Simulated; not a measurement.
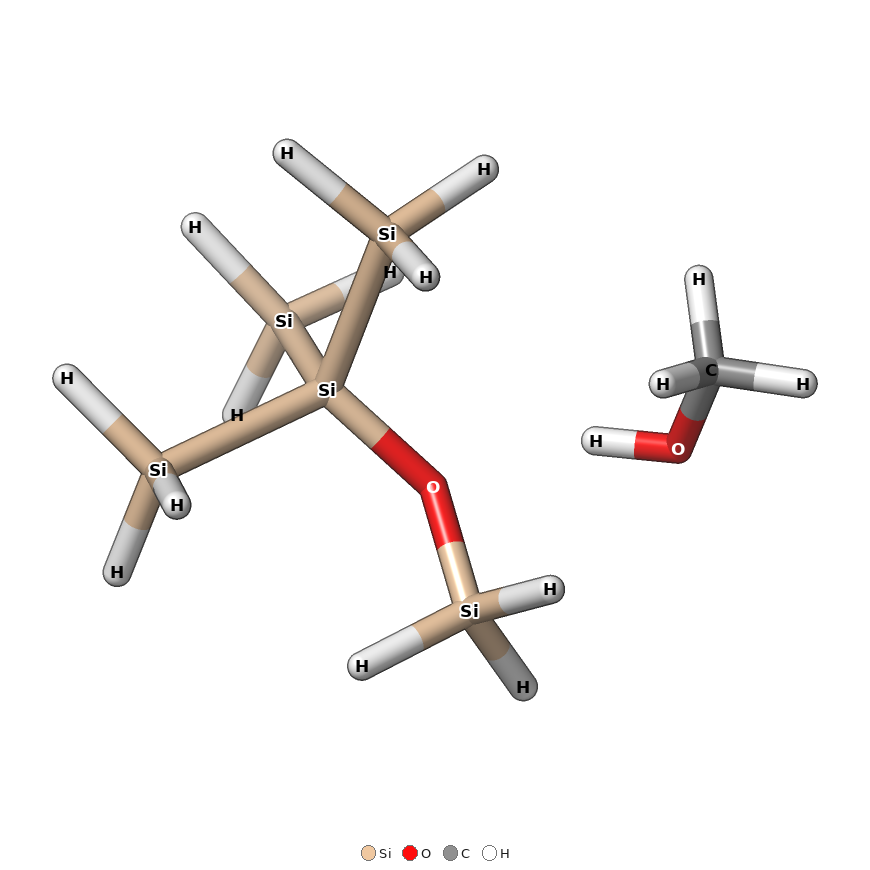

The computed structure is the end point of a PBE0-D4/def2-TZVP optimisation. No frequency run is at hand to confirm it as a minimum. Method: RKS r2SCAN0-D4/def2-TZVPP.

What does the calculation give?

The species is CH₁₆O₂Si₅.
- dispersion correction: −23.9 kJ/mol

The r2SCAN0-D4/def2-TZVPP run behind this (24 atoms in its input) needed 2.2 s of wall time on one NVIDIA H100 GPU, with 4 threads of AMD EPYC 7R13. The host and GPU were shared, and the program was a development build.
